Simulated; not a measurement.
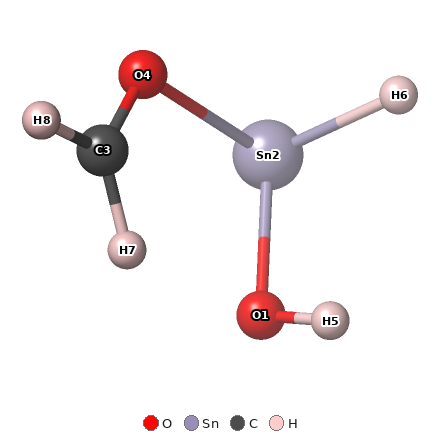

The system is CH₄O₂Sn; the picture shows the reference structure. First axis: bond length O1–Sn2. Second axis: dihedral H5–O1–Sn2–O4. Nothing is relaxed (all other coordinates rigid). The scan uses a 9 × 9 grid. Points are written as (first, second). Energies are in kJ/mol, from the relaxed molecule at the same level. Energies and slopes of some neighbouring points disagree (a jump in structure or state, or too coarse a mesh). The reference is spin-restricted, which grows unreliable where a bond is stretched far. Method: RKS PBE0-D4/def2-SVP.

Its coordinates:

```xyz
8

O    -1.5716    0.2383   -0.4549
Sn   -0.8458    1.2330    1.1799
C     0.9321   -1.1768    0.0587
O     1.0836   -0.2678    0.8454
H    -1.3227    0.6881   -1.2708
H     0.0898    2.4105    0.1883
H    -0.0204   -1.2654   -0.5093
H     1.7471   -1.9169   -0.0928
```

Range: bond length O1–Sn2 from 1.678 to 3.070 Å; dihedral H5–O1–Sn2–O4 from −180 to 140°.

**What landscape does the calculation give?**

The lowest grid point is at (2.026 Å, −100°), 1.1 kJ/mol from the relaxed molecule at the same level. Some other grid points that lie below all their computed neighbours, which need not make them true minima: (2.026 Å, 100°) (2.1 kJ/mol higher). The highest grid point, (1.678 Å, 20°), lies 281 kJ/mol above the lowest.

| dihedral H5–O1–Sn2–O4 ↓, bond length O1–Sn2 → | 1.678 | 1.852 | 2.026 | 2.200 | 2.374 | 2.548 | 2.722 | 2.896 | 3.070 |
| --- | --- | --- | --- | --- | --- | --- | --- | --- | --- |
| 140 | 215 | 50 | 7 | 21 | 58 | 104 | 151 | 195 | 235 |
| 100 | 209 | 45 | 3 | 18 | 56 | 101 | 147 | 191 | 231 |
| 60 | 236 | 71 | 29 | 42 | 77 | 121 | 164 | 206 | 244 |
| 20 | 282 | 119 | 77 | 87 | 119 | 157 | 195 | 232 | 266 |
| −20 | 259 | 96 | 53 | 64 | 98 | 138 | 179 | 218 | 255 |
| −60 | 216 | 52 | 10 | 24 | 61 | 106 | 151 | 194 | 234 |
| −100 | 207 | 43 | 1 | 15 | 53 | 99 | 146 | 190 | 231 |
| −140 | 224 | 58 | 14 | 27 | 64 | 109 | 155 | 199 | 240 |
| −180 | 232 | 64 | 20 | 32 | 68 | 113 | 159 | 203 | 243 |

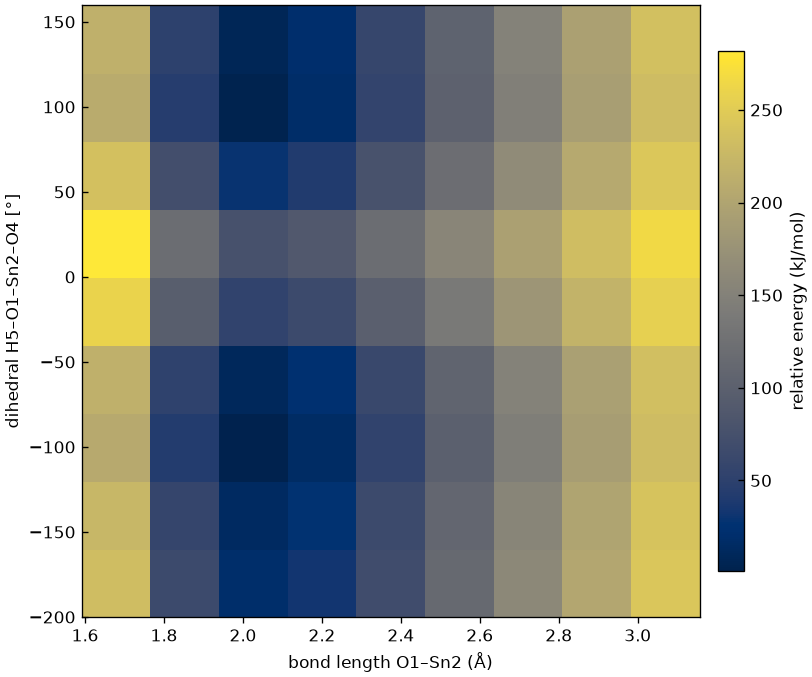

Drawn: one coloured cell a grid point.

The whole map (81 points run) took 11 min on 1 thread of Arm Neoverse V2 (shared host).
